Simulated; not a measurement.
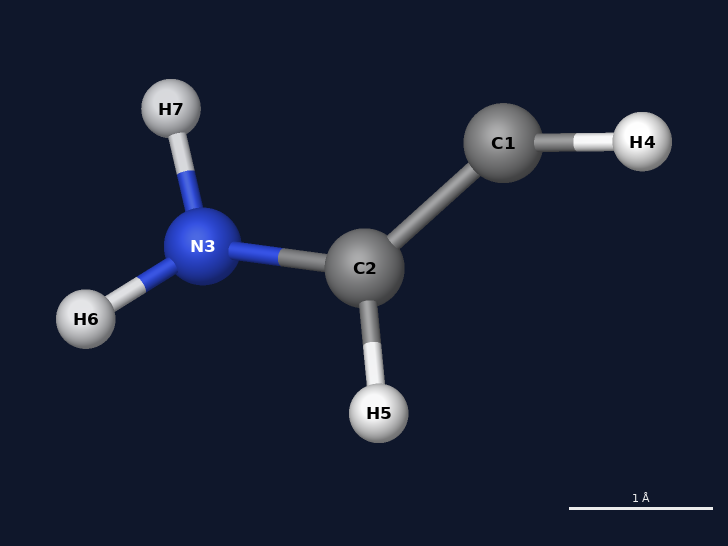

The species is neutral and a spin doublet. Computed geometry: PBE-D4/def2-SVP optimisation. No frequency run is at hand to confirm it as a minimum.

Describe the coordination of atom 2.

C2 has 3 neighbours (C1 at 1.33, N3 at 1.39, H5 at 1.11 Å); the arrangement is trigonal planar.

How are the neighbours of atom 1 arranged?

C1 has 2 neighbours (C2 at 1.33, H4 at 1.09 Å); the arrangement is bent.

Timing: the run behind this (7 atoms in its input) took 11 s (wall time) on 2 threads of Arm Neoverse V2. The host was shared, and the program was a development build.
